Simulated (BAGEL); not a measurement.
# One shape, several levels: singlet GePH3F−

We compute a comparison of 6 runs (HF/STO-3G, HF/3-21G, HF/aug-cc-pVDZ, B3LYP/6-31G*, PBE0/aug-cc-pVDZ, RI-MP2/aug-cc-pVDZ) of singlet GePH3F−. 

The results are computed with BAGEL 1.2.2.

2 further runs of the same task are left out: 2 set aside as unsound or not needed.

### 1 Starting point

The species is GePH3F− (6 atoms), meant as a singlet with charge -1. As SMILES of the parent species, `[F][GeH2][PH]`. Geometry: a GFN2-xTB relaxation, a rough one for these elements and not checked as a minimum. This is one conformer, not always the lowest. That shape belongs to the parent species and isn't relaxed for this state.

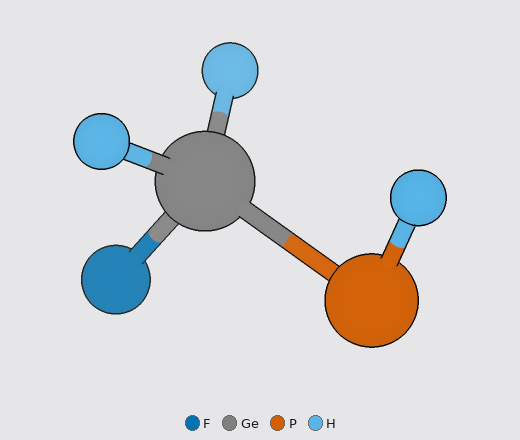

The structure, seen from a chosen angle (fluorine blue, germanium grey, phosphorus orange, hydrogen blue).

### 2 The energy at HF/STO-3G (density fitting with qzvpp-jkfit) (run 1)

Contents of input.json:

```json
{ "bagel": [

{
  "title": "molecule",
  "basis": "sto-3g",
  "df_basis": "qzvpp-jkfit",
  "angstrom": true,
  "geometry": [
    { "atom": "F", "xyz": [      -1.973760,       0.463190,       0.074920 ] },
    { "atom": "Ge", "xyz": [      -0.310710,       0.047790,      -0.319560 ] },
    { "atom": "P", "xyz": [       0.826510,      -0.039430,       1.659720 ] },
    { "atom": "H", "xyz": [      -0.545020,      -1.231340,      -1.101890 ] },
    { "atom": "H", "xyz": [       0.000010,       1.154280,      -1.310490 ] },
    { "atom": "H", "xyz": [       2.002970,      -0.394490,       0.997300 ] }
  ]
},

{ "title": "hf", "charge": -1 },

{ "title": "print", "file": "orbitals.molden", "orbitals": true }

]}
```

Launch:

```bash
$ BAGEL_NUM_THREADS=1 BAGEL input.json > input.out
```

The log of the run:

```text
* using 1 threads per process

  ===============================================================
  ===============================================================

  *** Geometry ***

  { "atom" : "F", "xyz" : [     -3.729866,      0.875302,      0.141578 ] },
  { "atom" : "Ge", "xyz" : [     -0.587157,      0.090310,     -0.603881 ] },
  { "atom" : "P", "xyz" : [      1.561878,     -0.074512,      3.136416 ] },
  { "atom" : "H", "xyz" : [     -1.029939,     -2.326895,     -2.082270 ] },
  { "atom" : "H", "xyz" : [      0.000019,      2.181273,     -2.476467 ] },
  { "atom" : "H", "xyz" : [      3.785065,     -0.745478,      1.884624 ] },

  Number of auxiliary basis functions:      525

  Since a DF basis is specified, we compute 2- and 3-index integrals:
    o Being stored without compression. Storage requirement is 0.005 GB

  Number of basis functions:       35
  Number of electrons      :       59

    * METHOD: MOLECULE                             0.18

  *** RHF ***

  === Nuclear Repulsion ===
   264.3156448803

      * DIIS with orbital gradients will be used.

  === RHF iteration (sto-3g) ===
      0      -2488.17923577          0.01233682           0.03
      1      -2488.26770931          0.00224372           0.03
      2      -2488.27192466          0.00073051           0.03
      3      -2488.27250499          0.00009738           0.03
      4      -2488.27251548          0.00001343           0.03
      5      -2488.27251565          0.00000243           0.03
      6      -2488.27251566          0.00000069           0.03
      7      -2488.27251566          0.00000014           0.03
      8      -2488.27251566          0.00000005           0.03
      9      -2488.27251566          0.00000001           0.03
     10      -2488.27251566          0.00000000           0.03
    * SCF iteration converged.

    * Permanent dipole moment:
           (    0.658715,    -0.036368,     1.316173) a.u.

    * METHOD: HF                                   0.43

    * METHOD: PRINT                                0.00

  ===============================================================
```

It took 0.76 s on 1 thread of Arm Neoverse V2, shared host.

### 3 The energy at HF/3-21G (density fitting with qzvpp-jkfit) (run 2)

Contents of input.json:

```json
{ "bagel": [

{
  "title": "molecule",
  "basis": "3-21g",
  "df_basis": "qzvpp-jkfit",
  "angstrom": true,
  "geometry": [
    { "atom": "F", "xyz": [   -1.973760,    0.463190,    0.074920 ] },
    { "atom": "Ge", "xyz": [   -0.310710,    0.047790,   -0.319560 ] },
    { "atom": "P", "xyz": [    0.826510,   -0.039430,    1.659720 ] },
    { "atom": "H", "xyz": [   -0.545020,   -1.231340,   -1.101890 ] },
    { "atom": "H", "xyz": [    0.000010,    1.154280,   -1.310490 ] },
    { "atom": "H", "xyz": [    2.002970,   -0.394490,    0.997300 ] }
  ]
},
{
  "title": "hf",
  "charge": -1
},
{
  "title": "print",
  "file": "orbitals.molden",
  "orbitals": true
}

]}
```

Launch:

```bash
$ BAGEL_NUM_THREADS=1 BAGEL input.json > input.out
```

The log of the run:

```text
* using 1 threads per process

  ===============================================================
  ===============================================================

  *** Geometry ***

  { "atom" : "F", "xyz" : [     -3.729866,      0.875302,      0.141578 ] },
  { "atom" : "Ge", "xyz" : [     -0.587157,      0.090310,     -0.603881 ] },
  { "atom" : "P", "xyz" : [      1.561878,     -0.074512,      3.136416 ] },
  { "atom" : "H", "xyz" : [     -1.029939,     -2.326895,     -2.082270 ] },
  { "atom" : "H", "xyz" : [      0.000019,      2.181273,     -2.476467 ] },
  { "atom" : "H", "xyz" : [      3.785065,     -0.745478,      1.884624 ] },

  Number of auxiliary basis functions:      525

  Since a DF basis is specified, we compute 2- and 3-index integrals:
    o Being stored without compression. Storage requirement is 0.011 GB

  Number of basis functions:       50
  Number of electrons      :       59

    * METHOD: MOLECULE                             0.18

  *** RHF ***

  === Nuclear Repulsion ===
   264.3156448803

      * DIIS with orbital gradients will be used.

  === RHF iteration (3-21g) ===
      0      -2504.88649532          0.02216050           0.05
      1      -2504.98793771          0.01257642           0.04
      2      -2505.02095110          0.00099416           0.04
      3      -2505.02154934          0.00033105           0.04
      4      -2505.02162469          0.00008465           0.04
      5      -2505.02163171          0.00001662           0.04
      6      -2505.02163198          0.00000191           0.05
      7      -2505.02163199          0.00000066           0.04
      8      -2505.02163199          0.00000027           0.04
      9      -2505.02163199          0.00000008           0.04
     10      -2505.02163199          0.00000002           0.05
     11      -2505.02163199          0.00000001           0.05
    * SCF iteration converged.

    * Permanent dipole moment:
           (    0.301869,     0.107518,     1.970285) a.u.

    * METHOD: HF                                   0.67

    * METHOD: PRINT                                0.00

  ===============================================================
```

It took 1 s on 1 thread of Arm Neoverse V2, shared host.

Run 3 isn't shown in full; the table further down has it.

### 4 The energy at B3LYP/6-31G(d) (density fitting with qzvpp-jkfit, spherical functions) (run 4)

Contents of input.json:

```json
{ "bagel" : [

{
  "title" : "molecule",
  "basis" : "6-31gs.json",
  "df_basis" : "qzvpp-jkfit",
  "angstrom" : true,
  "geometry" : [
    { "atom" : "F", "xyz" : [      -1.973760,       0.463190,       0.074920 ] },
    { "atom" : "Ge", "xyz" : [      -0.310710,       0.047790,      -0.319560 ] },
    { "atom" : "P", "xyz" : [       0.826510,      -0.039430,       1.659720 ] },
    { "atom" : "H", "xyz" : [      -0.545020,      -1.231340,      -1.101890 ] },
    { "atom" : "H", "xyz" : [       0.000010,       1.154280,      -1.310490 ] },
    { "atom" : "H", "xyz" : [       2.002970,      -0.394490,       0.997300 ] }
  ]
},

{ "title" : "ks", "xc_func" : "b3lyp", "charge" : -1 },

{ "title" : "print", "file" : "orbitals.molden", "orbitals" : true }

]}
```

The basis set 6-31G* is read from a file made from the Basis Set Exchange's data (not shown).

Launch:

```bash
$ BAGEL_NUM_THREADS=1 BAGEL input.json > input.out
```

The log of the run:

```text
* using 1 threads per process

  ===============================================================
  ===============================================================

  *** Geometry ***

  { "atom" : "F", "xyz" : [     -3.729866,      0.875302,      0.141578 ] },
  { "atom" : "Ge", "xyz" : [     -0.587157,      0.090310,     -0.603881 ] },
  { "atom" : "P", "xyz" : [      1.561878,     -0.074512,      3.136416 ] },
  { "atom" : "H", "xyz" : [     -1.029939,     -2.326895,     -2.082270 ] },
  { "atom" : "H", "xyz" : [      0.000019,      2.181273,     -2.476467 ] },
  { "atom" : "H", "xyz" : [      3.785065,     -0.745478,      1.884624 ] },

  Number of auxiliary basis functions:      525

  Since a DF basis is specified, we compute 2- and 3-index integrals:
    o Being stored without compression. Storage requirement is 0.021 GB

  Number of basis functions:       70
  Number of electrons      :       59

    * METHOD: MOLECULE                             0.24

  *** Kohn-Sham DFT ***

    * Removing 9314 points whose weight is below 1.00e-10
    * Grid points: 80122

  === Nuclear Repulsion ===
   264.3156448803

       - DIIS with orbital gradients will be used.

  === KS iteration (b3lyp / 6-31gs.json) ===
      0      -2429.56052437          0.12227414           0.25
      1      -2222.15310645          0.22399765           0.24
      2      -2292.47373681          0.09458852           0.24
      3      -2267.43957706          0.21220227           0.25
      4      -2394.04984996          0.20586882           0.24
      5      -2396.00035043          0.18169009           0.24
      6      -2397.57074227          0.17206676           0.24
      7      -2395.93852767          0.19650089           0.25
      8      -2307.78926339          0.17318047           0.24
      9      -2503.01995977          0.14975968           0.24
     10      -2512.37028451          0.11246075           0.25
     11      -2516.15273216          0.08434235           0.24
     12      -2514.70607436          0.08526848           0.25
     13      -2518.86068491          0.05983569           0.25
     14      -2519.49535078          0.02131702           0.25
     15      -2519.77468108          0.00864389           0.25
     16      -2519.80156186          0.00341406           0.25
     17      -2519.80583432          0.00046825           0.25
     18      -2519.80594338          0.00012024           0.25
     19      -2519.80595255          0.00003333           0.25
     20      -2519.80595345          0.00000730           0.25
     21      -2519.80595346          0.00000385           0.25
     22      -2519.80595347          0.00000172           0.25
     23      -2519.80595347          0.00000071           0.25
     24      -2519.80595347          0.00000012           0.25
     25      -2519.80595347          0.00000003           0.25
     26      -2519.80595347          0.00000001           0.25
     27      -2519.80595347          0.00000000           0.25
    * SCF iteration converged.

    * Permanent dipole moment:
           (    0.347289,     0.071910,     1.675090) a.u.

    * METHOD: KS                                   7.19

    * METHOD: PRINT                                0.01

  ===============================================================
```

Wall time 7.8 s (1 thread of Arm Neoverse V2, shared host); peak memory 0.33 GiB.

Run 5 isn't shown in full; the table further down has it.

### 5 A single-point energy at RI-MP2/aug-cc-pVDZ (density fitting with qzvpp-jkfit) (run 6)

Contents of input.json:

```json
{ "bagel": [

{
  "title": "molecule",
  "basis": "aug-cc-pvdz.json",
  "df_basis": "qzvpp-jkfit",
  "angstrom": true,
  "geometry": [
    { "atom": "F", "xyz": [   -1.973760,    0.463190,    0.074920 ] },
    { "atom": "Ge", "xyz": [   -0.310710,    0.047790,   -0.319560 ] },
    { "atom": "P", "xyz": [    0.826510,   -0.039430,    1.659720 ] },
    { "atom": "H", "xyz": [   -0.545020,   -1.231340,   -1.101890 ] },
    { "atom": "H", "xyz": [    0.000010,    1.154280,   -1.310490 ] },
    { "atom": "H", "xyz": [    2.002970,   -0.394490,    0.997300 ] }
  ]
},
{ "title": "hf", "charge": -1 },
{ "title": "mp2", "charge": -1, "ncore": 15 }

]}
```

The basis set aug-cc-pVDZ is read from a file made from the Basis Set Exchange's data (not shown).

Launch:

```bash
$ BAGEL_NUM_THREADS=1 BAGEL input.json > input.out
```

The log of the run:

```text
* using 1 threads per process

  ===============================================================
  ===============================================================

  *** Geometry ***

  { "atom" : "F", "xyz" : [     -3.729866,      0.875302,      0.141578 ] },
  { "atom" : "Ge", "xyz" : [     -0.587157,      0.090310,     -0.603881 ] },
  { "atom" : "P", "xyz" : [      1.561878,     -0.074512,      3.136416 ] },
  { "atom" : "H", "xyz" : [     -1.029939,     -2.326895,     -2.082270 ] },
  { "atom" : "H", "xyz" : [      0.000019,      2.181273,     -2.476467 ] },
  { "atom" : "H", "xyz" : [      3.785065,     -0.745478,      1.884624 ] },

  Number of auxiliary basis functions:      525

  Since a DF basis is specified, we compute 2- and 3-index integrals:
    o Being stored without compression. Storage requirement is 0.054 GB

  Number of basis functions:      113
  Number of electrons      :       59

    * METHOD: MOLECULE                             0.29

  *** RHF ***

  === Nuclear Repulsion ===
   264.3156448803

      * DIIS with orbital gradients will be used.

  === RHF iteration (aug-cc-pvdz.json) ===
      0      -2517.12816892          0.01286604           0.11
      1      -2517.23299729          0.01043522           0.11
      2      -2517.32503227          0.00135601           0.11
      3      -2517.32694348          0.00030931           0.11
      4      -2517.32707730          0.00011748           0.11
      5      -2517.32709696          0.00002993           0.11
      6      -2517.32709819          0.00000811           0.11
      7      -2517.32709830          0.00000252           0.11
      8      -2517.32709830          0.00000118           0.11
      9      -2517.32709831          0.00000052           0.11
     10      -2517.32709831          0.00000013           0.11
     11      -2517.32709831          0.00000006           0.11
     12      -2517.32709831          0.00000002           0.11
     13      -2517.32709831          0.00000000           0.11
    * SCF iteration converged.

    * Permanent dipole moment:
           (    0.373974,     0.079384,     1.838516) a.u.

    * METHOD: HF                                   1.78

  *** RHF ***

  === Nuclear Repulsion ===
   264.3156448803

      * DIIS with orbital gradients will be used.

  === RHF iteration (aug-cc-pvdz.json) ===
      0      -2517.32709831          0.00000000           0.11
    * SCF iteration converged.

    * Permanent dipole moment:
           (    0.373974,     0.079384,     1.838516) a.u.

  === DF-MP2 calculation ===

    * freezing 15 orbitals
    * 3-index integral transformation done
    * assembly done

      MP2 correlation energy:   -0.4722217946      0.07

      MP2 total energy:       -2517.7993201018

    * METHOD: MP2                                  0.30

  ===============================================================
```

Run time: 2.5 s. Hardware: 1 thread of Arm Neoverse V2, shared host; peak memory 0.18 GiB.

### 6 The series

| run | level | frozen core orbitals | energy (Eh) | HOMO energy (eV) | LUMO energy (eV) | HOMO–LUMO gap (eV) | wall time |
| --- | --- | --- | --- | --- | --- | --- | --- |
| 1 | HF/STO-3G (density fitting with qzvpp-jkfit) | – | -2488.272516 | 3.64 | 17.17 | 13.53 | 0.76 s |
| 2 | HF/3-21G (density fitting with qzvpp-jkfit) | – | -2505.021632 | -1.96 | 8.31 | 10.27 | 1 s |
| 3 | HF/aug-cc-pVDZ (density fitting with qzvpp-jkfit) | – | -2517.327098 | -2.23 | 3.96 | 6.19 | 2.3 s |
| 4 | B3LYP/6-31G* (density fitting with qzvpp-jkfit, spherical functions) | – | -2519.805953 | 0.71 | 4.77 | 4.05 | 7.8 s |
| 5 | PBE0/aug-cc-pVDZ (density fitting with qzvpp-jkfit) | – | -2519.569760 | -0.17 | 3.14 | 3.30 | 9.9 s |
| 6 | RI-MP2/aug-cc-pVDZ (density fitting with qzvpp-jkfit) | 15 | -2517.799320 | – | – | – | 2.5 s |

### 7 Summary of results

| quantity | value |
| --- | --- |
| run 6: total energy | -2517.79932 Eh |
| run 6: correlation energy (15 core orbitals frozen) | -472.2 mEh |

What this shows: Over runs 1, 2, 3, 4, 5 the HOMO–LUMO gap runs from 3.30 eV (PBE0/aug-cc-pVDZ) to 13.53 eV (HF/STO-3G). The two ends differ in method and basis. The empty levels of an anion lie above zero and hang on the basis. Totals of different functionals can't be ranked against each other. In runs 1, 4 the HOMO lies above zero, so the outermost electron may be held by the basis alone. In run 1 the basis is minimal, so the values are rough. All runs together took 24 s, the longest 9.9 s.
